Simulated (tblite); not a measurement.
## Frequency calculation of C6H8BrFSi

The run: frequency calculation of C6H8BrFSi. Method and program: GFN2-xTB harmonic vibrations, gas phase (tblite 0.8.0).

It belongs to a series of runs on one base structure; here: H on C replaced by vinyl.

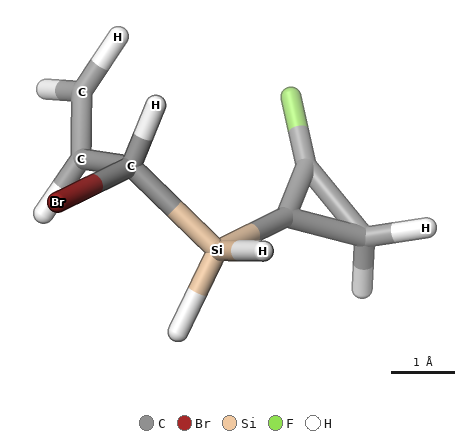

*The structure (stick view, seen at a tilt).*

Bond lengths as drawn: Br–C 1.98 Å, C–C 1.30 to 1.54 Å, C–F 1.32 Å, C–H 1.08 to 1.09 Å, C–Si 1.85 to 1.92 Å and H–Si 1.46 Å.

### The input
```
{"job": {"kind": "ir", "xc": "GFN2-xTB", "basis": "xTB"}, "charge": 0, "multiplicity": 1}
C     -2.151068     0.151757     1.285182
C     -1.919629     0.317520    -0.005440
C     -1.288698    -0.707700    -0.863692
Br    -2.386851    -1.000545    -2.489340
Si     0.442349    -0.190257    -1.514405
C      1.468605     0.083360     0.006177
C      1.634283     0.117351     1.296915
F      1.143955    -0.042371     2.506714
C      2.853935     0.482222     0.557481
H     -1.915376    -0.770740     1.790610
H     -2.574197     0.934176     1.890449
H     -2.167330     1.249336    -0.497019
H     -1.265673    -1.676280    -0.364720
H      0.305471     1.052039    -2.274928
H      0.973695    -1.284901    -2.326327
H      3.165017     1.519387     0.506588
H      3.674514    -0.222323     0.485844
```

The first line tells a small driver script what to run in tblite; the rest is the geometry in Å.

Hardware: 1 CPU thread, shared host.

Launch command:
```bash
OMP_NUM_THREADS=1 python <driver script> task.json out
```

### Log
```
mode    cm-1     km/mol
  1      19.3      1.63
  2      38.3      0.88
  3      46.3      1.51
  4      72.2      0.19
  5     115.4      0.39
  6     178.4      1.08
  7     192.5      2.20
  8     230.7      2.51
  9     238.7      3.14
 10     340.5     13.50
 11     352.1      5.45
 12     382.8      9.95
 13     482.7     83.04
 14     556.3     12.67
 15     566.4     32.13
 16     582.6     16.61
 17     643.8     29.30
 18     702.3    200.21
 19     731.9    177.06
 20     757.3    118.85
 21     771.8    136.76
 22     889.6     13.78
 23     950.2      2.87
 24     969.1      1.61
 25    1015.8     19.81
 26    1030.1     21.61
 27    1038.5      4.08
 28    1110.2     28.63
 29    1133.2      3.21
 30    1139.3     59.40
 31    1205.7     12.61
 32    1251.0     66.77
 33    1296.9      4.67
 34    1409.8      3.70
 35    1479.3      0.91
 36    1694.7     10.13
 37    1930.4    328.94
 38    2275.1    302.86
 39    2284.6    113.89
 40    2970.2     12.92
 41    3019.0     33.91
 42    3029.7     42.38
 43    3060.7     20.48
 44    3101.9     12.02
 45    3134.5     27.31
```

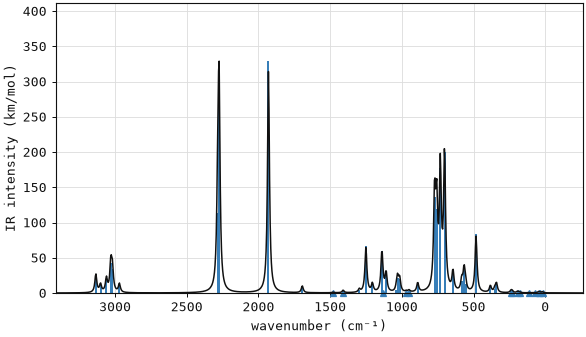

*Harmonic infrared spectrum, unscaled: sticks (degenerate modes added up, dark ones marked on the axis) with a Lorentzian envelope of 16 cm⁻¹ full width, scaled to the tallest stick.*

45 modes from 19 to 3134 cm⁻¹, none imaginary. The strongest line is at 1930 cm⁻¹ (329 km/mol).

### Key numbers

- outcome: converged
- total energy: −743.8488 eV
- zero-point energy: 72.0820 kcal/mol
- wall time: 1.4 s
- peak memory: 0.18 GiB

Hardware: one thread of Arm Neoverse N1. The machine was shared with other jobs.
